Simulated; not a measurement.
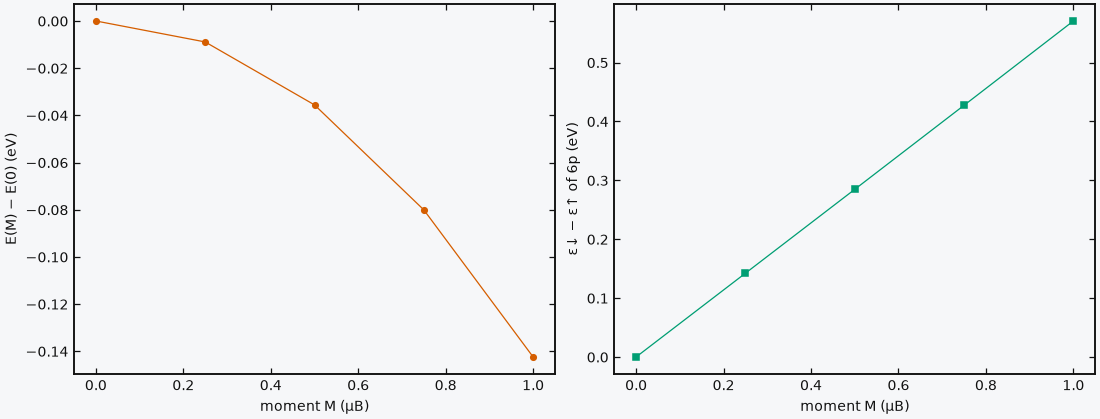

For Fr²⁺ in [Xe] 4f14 5d10 6s2 6p5, the spin moment of the 6p shell is fixed at a series of values. Level of theory: non-relativistic Kohn-Sham, LDA (Slater exchange, Perdew-Wang correlation), spin-polarised, spherical densities, point nucleus. Computed with the in-house radial solver. The plot shows the energy and the exchange splitting.

What is the spin-polarisation energy, and which exchange integral follows?

Answer. The energy falls with the moment, to −0.142 eV at M = 1 μB, the largest moment run; with one electron or hole in the shell the exact energy would hardly depend on M, so most of the fall is the functional's fractional-spin error. A fit E = −I M²/4 gives an exchange integral I of about 0.57 eV, and the exchange splitting grows nearly in proportion to M, to 0.571 eV (0.57 eV per μB).

Timing: 5 timed runs behind this took 0.22 to 0.23 s of wall time each (median 0.23 s), on one thread (processor not recorded).
